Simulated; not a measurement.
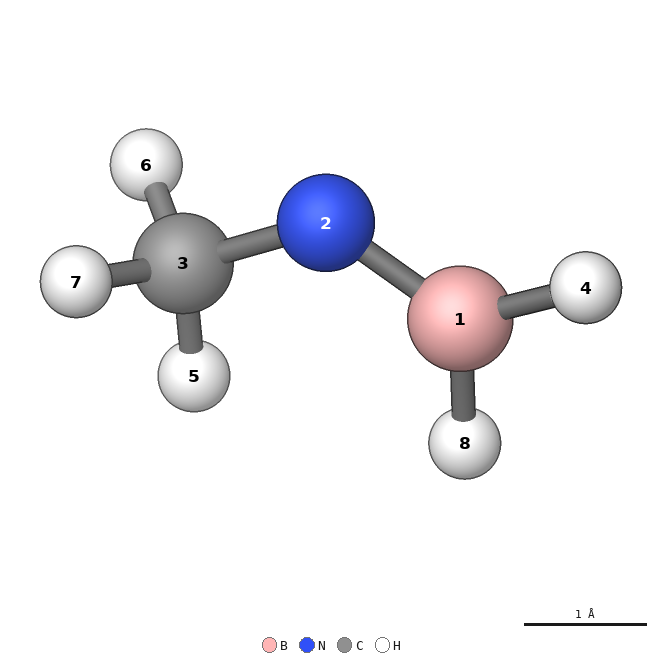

State: charge −1, singlet. The geometry was computed by an optimisation with PBE0-D4/def2-TZVPD. No frequency run is at hand to confirm it as a minimum.

Give these bond angles: N2–B1–H4, N2–B1–H8, H4–B1–H8, B1–N2–C3, N2–C3–H5, N2–C3–H6, H5–C3–H6, H6–C3–H7.

```csv
angle,degrees
N2–B1–H4,121.7
N2–B1–H8,122.5
H4–B1–H8,115.7
B1–N2–C3,119.8
N2–C3–H5,114.5
N2–C3–H6,112.1
H5–C3–H6,106.3
H6–C3–H7,104.7
```

The PBE0-D4/def2-TZVPD run behind this (8 atoms in its input) took 18 s of wall time on 2 threads of Arm Neoverse V2. The host was shared, and the program was a development build.
